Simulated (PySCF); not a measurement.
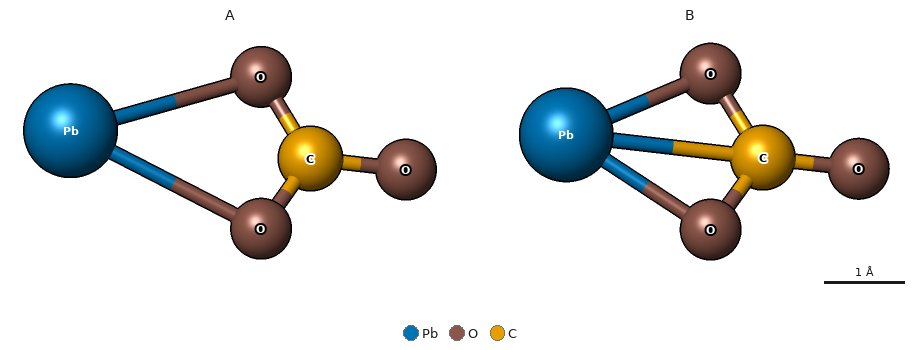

Two geometries of PbCO₃ (charge +2), drawn at one scale. One is the start of a relaxation, the other its converged end. The picture is a ball-and-stick view, seen from a free direction.

Theory: RKS PBE0, Pb def2-SVP with ECP60, O def2-SVP, C def2-SVP; non-relativistic Hamiltonian with scalar-relativistic core potentials; density fitting in PySCF 2.14.0. Set-up: symmetry kept (C2v).

Q: Which geometry has the lower energy?

A: Structure A is the relaxed one. The Pb atom moves most after the best rigid fit: 0.47 Å. Largest moves by element: Pb 0.47 Å, O 0.14 Å, C 0.10 Å. Among the contacts that change: C–Pb 2.562 → 3.128 Å, O–Pb 2.180 → 2.705 Å, C–O 1.293 → 1.249 Å, C–O 1.250 → 1.245 Å. The energy falls by 155.9 kJ/mol in 7 geometry steps. The largest force component goes from 7.2 to 0.019 eV/Å. The run took 9.7 s on 2 threads of Intel(R) Xeon(R) 6975P-C (Granite Rapids), on a shared host, peak memory 0.55 GiB.
